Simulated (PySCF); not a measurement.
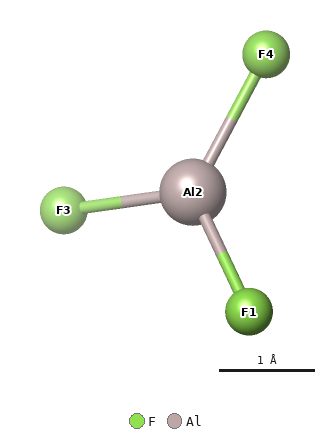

The input geometry of the first run (ball-and-stick view, seen at a tilt; atoms are numbered from 1 in the order of the input). Sticks mark near contacts.

# AlF$_{3}$: one change and its effect

System: AlF$_{3}$ (Aluminum trifluoride).
Method of the first run: TDDFT PBE0/6-31G*, vertical, gas phase, core orbitals frozen in the response (PySCF 2.14.0).

The geometry comes from this level: PBE0-D3(BJ)/def2-SVP. Text and figures count atoms from 1; the logs count them from 0 in places.

## Input, the first run
```
{"job": {"kind": "uv", "xc": "PBE0", "basis": "6-31G*"}, "charge": 0, "multiplicity": 1}
F     -0.795061    -1.442628    -0.018345
Al     0.026694    -0.020086    -0.019376
F      1.669423    -0.019271    -0.017942
F     -0.797295     1.401095    -0.020517
```

The first line tells a small driver script what to run in PySCF; the rest is the geometry in Å.

Command:
```bash
OMP_NUM_THREADS=1 python <driver script> task.json out
```

Hardware: 1 CPU thread, shared host.

## Output (the first run)
```
coarse grid: 4888 points
cycle   1  E = -541.5729011381  dE =  1.672e-01  |g| = 1.000e+00  |ddm| = 1.800e+00
cycle   2  E = -541.3665565187  dE =  2.063e-01  |g| = 1.527e+00  |ddm| = 1.481e+00
cycle   3  E = -541.7405763326  dE = -3.740e-01  |g| = 1.278e-02  |ddm| = 8.860e-01
cycle   4  E = -541.7406168805  dE = -4.055e-05  |g| = 2.378e-03  |ddm| = 1.673e-02
cycle   5  E = -541.7406175583  dE = -6.779e-07  |g| = 1.239e-03  |ddm| = 1.786e-03
final grid: 46704 points
cycle   6  E = -541.7465874387  dE = -1.684e-05  |g| = 5.048e-03  |ddm| = 1.023e-02
cycle   7  E = -541.7465832758  dE =  4.163e-06  |g| = 7.341e-03  |ddm| = 6.721e-03
cycle   8  E = -541.7465916833  dE = -8.408e-06  |g| = 1.752e-04  |ddm| = 3.903e-03
cycle   9  E = -541.7465916845  dE = -1.172e-09  |g| = 1.521e-04  |ddm| = 1.624e-04
cycle  10  E = -541.7465916881  dE = -3.615e-09  |g| = 2.215e-05  |ddm| = 8.871e-05
cycle  11  E = -541.7465916882  dE = -8.095e-11  |g| = 8.846e-07  |ddm| = 1.607e-05
converged SCF energy = -541.7465916882

Static polarisability (au): isotropic 15.257, principal 13.049 16.353 16.370

Singlet excitations
state   eV       nm        f      main configurations
  1   8.1427    152.3   0.00000   H->L 0.99
  2   8.5568    144.9   0.00000   H-1->L 0.99
  3   8.5598    144.8   0.00000   H-2->L 0.99
  4   8.9262    138.9   0.07388   H-4->L 0.59, H-3->L 0.37
  5   8.9264    138.9   0.07376   H-3->L 0.59, H-4->L 0.37
  6   9.3738    132.3   0.17503   H-5->L 0.99
  7   9.5361    130.0   0.00000   H->L+1 0.99
  8   9.8567    125.8   0.00737   H-6->L 0.78, H-1->L+1 0.21
  9   9.8593    125.8   0.00761   H-7->L 0.78, H-2->L+1 0.21
 10  10.1964    121.6   0.00000   H-3->L+1 0.98

Triplet excitations (Tamm-Dancoff, eV): 7.8816 8.2587 8.2613 8.5061
```

The input of the second run differs as follows (lines with − go, lines with + come):
```diff
-"basis": "6-31G*"
+"basis": "def2-SVP"
```

How does the second run compare with the first run?

The total energy of the second run is 181.1 kcal/mol higher, which measures the change of settings and not a stability. The HOMO goes from −11.17 to −11.38 eV. The LUMO goes from −1.27 to −1.35 eV. The lowest excitation goes from 8.14 to 8.28 eV. The strongest computed line goes from 9.37 to 9.51 eV (the strongest in each run, whichever transition that is). The number of SCF iterations is the same.

## Output (the second run)
```
coarse grid: 4888 points
cycle   1  E = -541.2199738664  dE =  1.345e-01  |g| = 9.825e-01  |ddm| = 2.149e+00
cycle   2  E = -541.0139568107  dE =  2.060e-01  |g| = 1.511e+00  |ddm| = 1.617e+00
cycle   3  E = -541.3862827143  dE = -3.723e-01  |g| = 1.312e-02  |ddm| = 9.755e-01
cycle   4  E = -541.3863170089  dE = -3.429e-05  |g| = 2.608e-03  |ddm| = 1.088e-02
cycle   5  E = -541.3863178422  dE = -8.332e-07  |g| = 9.143e-04  |ddm| = 1.659e-03
final grid: 46704 points
cycle   6  E = -541.4579314023  dE = -1.944e-05  |g| = 3.738e-03  |ddm| = 8.660e-03
cycle   7  E = -541.4579292415  dE =  2.161e-06  |g| = 5.314e-03  |ddm| = 5.205e-03
cycle   8  E = -541.4579337220  dE = -4.480e-06  |g| = 1.399e-04  |ddm| = 3.083e-03
cycle   9  E = -541.4579337234  dE = -1.459e-09  |g| = 9.819e-05  |ddm| = 1.281e-04
cycle  10  E = -541.4579337249  dE = -1.425e-09  |g| = 2.889e-05  |ddm| = 6.710e-05
cycle  11  E = -541.4579337250  dE = -1.354e-10  |g| = 9.335e-07  |ddm| = 2.165e-05
converged SCF energy = -541.4579337250

Static polarisability (au): isotropic 14.244, principal 11.886 15.414 15.433

Singlet excitations
state   eV       nm        f      main configurations
  1   8.2849    149.7   0.00000   H->L 0.99
  2   8.7147    142.3   0.00000   H-1->L 0.99
  3   8.7179    142.2   0.00000   H-2->L 0.99
  4   9.0783    136.6   0.07092   H-4->L 0.65, H-3->L 0.31
  5   9.0786    136.6   0.07078   H-3->L 0.65, H-4->L 0.31
  6   9.5128    130.3   0.18232   H-5->L 0.99
  7   9.6522    128.5   0.00000   H->L+1 1.00
  8   9.9734    124.3   0.00626   H-6->L 0.80, H-1->L+1 0.19
  9   9.9761    124.3   0.00649   H-7->L 0.80, H-2->L+1 0.19
 10  10.3256    120.1   0.00000   H-3->L+1 0.97

Triplet excitations (Tamm-Dancoff, eV): 8.0288 8.4198 8.4226 8.6670
```

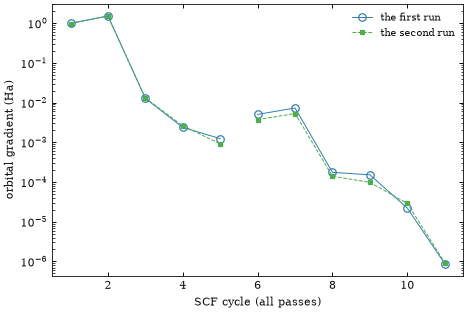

Convergence of the two runs: orbital gradient against the SCF cycle. A break in a curve parts two SCF passes (coarse and final grid). The first run takes 11 cycles in all, and the second run takes 11.

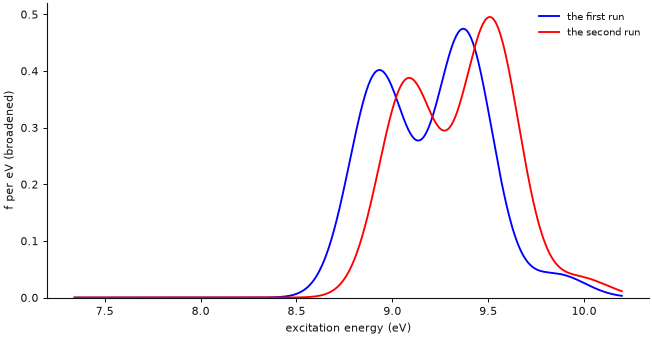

Absorption of the two runs from their computed states, each broadened by a Gaussian of 0.35 eV full width; the range ends where the shorter list of states ends.

## The two runs side by side

```tsv
quantity	the first run	the second run
outcome	converged	converged
total energy (hartree)	−541.746592	−541.457934
HOMO (eV)	−11.17	−11.38
LUMO (eV)	−1.27	−1.35
dipole moment (D)	0.01	0.01
lowest excitation (eV)	8.14	8.28
SCF iterations	11	11
strongest computed line (eV)	9.37	9.51
basis functions	60	60
wall time (shared host)	2.9 s	2.9 s
```

Hardware for the timed runs behind this: one thread of Intel Xeon Platinum 8259CL. The machines were shared with other jobs.
